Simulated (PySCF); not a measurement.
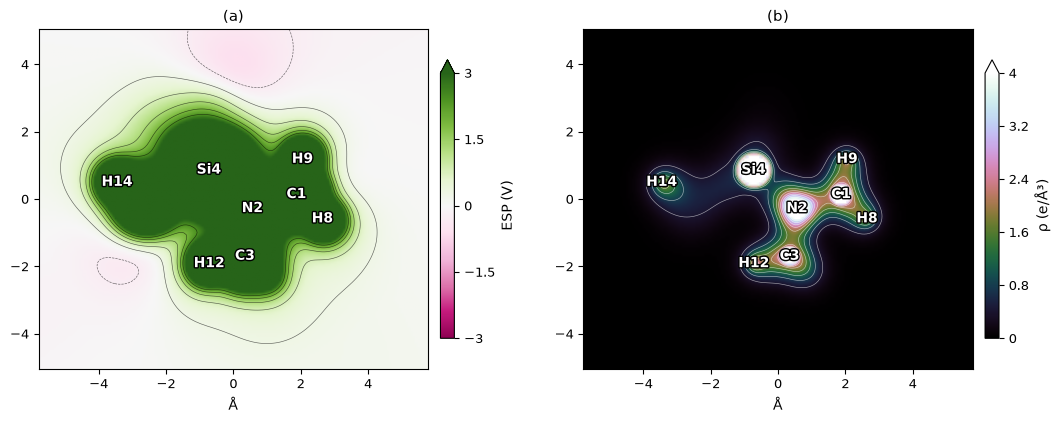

*C2H10NP2Si2 (SMILES [CH2]N(C)[SiH]1P[SiH2]P1) (doublet). (a) electrostatic potential; (b) electron density on the plane of atoms C1, N2 and Si4.*

Geometry: GFN2-xTB.

All numbers below come from PySCF, UKS B3LYP, pcH-1 on C H N P Si, non-relativistic, mean-field spin-orbit, GIAO.

| atom | x (Å) | y (Å) | z (Å) |
| --- | --- | --- | --- |
| C | -1.7255 | -1.6610 | 0.5577 |
| N | -1.2914 | -0.4000 | 0.2754 |
| C | -2.2414 | 0.4958 | -0.3355 |
| Si | 0.2709 | 0.1306 | 0.7966 |
| P | 1.0043 | 1.8604 | -0.4532 |
| Si | 2.8308 | 0.5219 | -0.6385 |
| P | 1.9484 | -1.3305 | 0.3159 |
| H | -2.6362 | -2.0111 | 0.1147 |
| H | -1.0255 | -2.3436 | 0.9928 |
| H | -2.7308 | 0.0098 | -1.1819 |
| H | -3.0076 | 0.7903 | 0.3866 |
| H | -1.7253 | 1.3902 | -0.6823 |
| H | 0.3269 | 0.3909 | 2.2484 |
| H | 1.4717 | 2.5987 | 0.6153 |
| H | 3.2010 | 0.3633 | -2.0437 |
| H | 3.9491 | 0.9944 | 0.1767 |
| H | 1.3737 | -1.7879 | -0.8560 |

Interpret the plot.

Answer.
- The section cuts through C, N, Si and H sites.
- C–N (1.36 Å): ρ at the midpoint is about 2.2 e/Å³.
- Si–N (1.73 Å): ρ is about 1.1 e/Å³ halfway.
- C–H (1.07 Å): the density is about 2.1 e/Å³ at the midpoint.
- C–N (1.44 Å): ρ is about 1.9 e/Å³ halfway.
- Outside the dense part of the molecule the potential is most negative (−0.6 V) near P7, which lies off the plane.

Cost: the PySCF run behind this (17 atoms in its input) needed 1.9 min of wall time on one thread of Intel Xeon at 2.6 GHz, with a peak memory of 1.1 GiB. The host was shared, so the time is rough.
